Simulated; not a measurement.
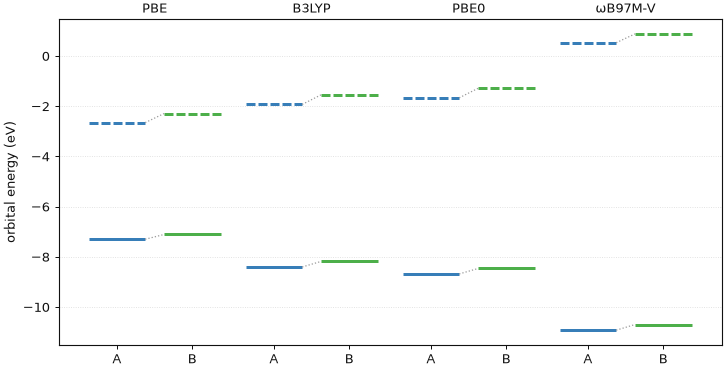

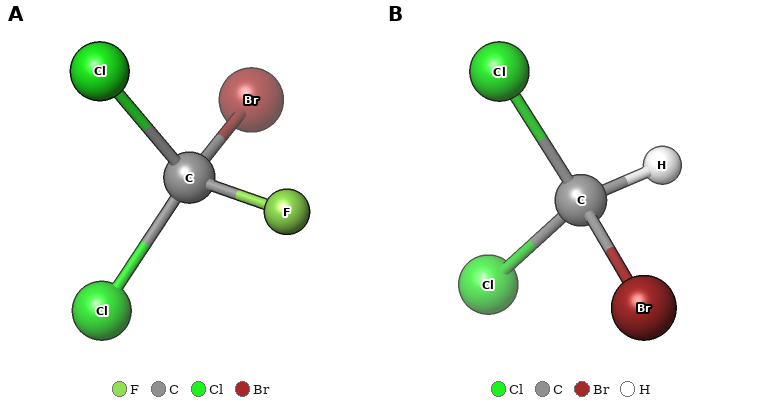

One change: A, CBrCl₂F (SMILES FC(Cl)(Cl)Br), becomes B, CHBrCl₂ (SMILES ClC(Cl)Br). F on C is replaced by H. HOMO (solid) and LUMO (dashed) computed in def2-TZVPP at PBE0-D4/def2-TZVP geometries, both minima by their frequencies, gas phase. Empty levels above zero depend strongly on the basis.

What does the change do to HOMO and LUMO?

PBE: the HOMO rises by 0.19 eV, the LUMO rises by 0.36 eV, and the separation goes from 4.65 to 4.82 eV. B3LYP: the HOMO rises by 0.22 eV, the LUMO rises by 0.38 eV, and the separation goes from 6.48 to 6.64 eV. PBE0: the HOMO rises by 0.22 eV, the LUMO rises by 0.38 eV, and the separation goes from 7.02 to 7.18 eV. ωB97M-V: the HOMO rises by 0.23 eV, the LUMO rises by 0.35 eV, and the separation goes from 11.45 to 11.58 eV.

Do the functionals agree on the effect?

They agree on the direction for both levels; the HOMO shift lies between 0.19 and 0.23 eV and the LUMO shift between 0.35 and 0.38 eV, while the separations themselves differ by up to 6.8 eV between functionals.
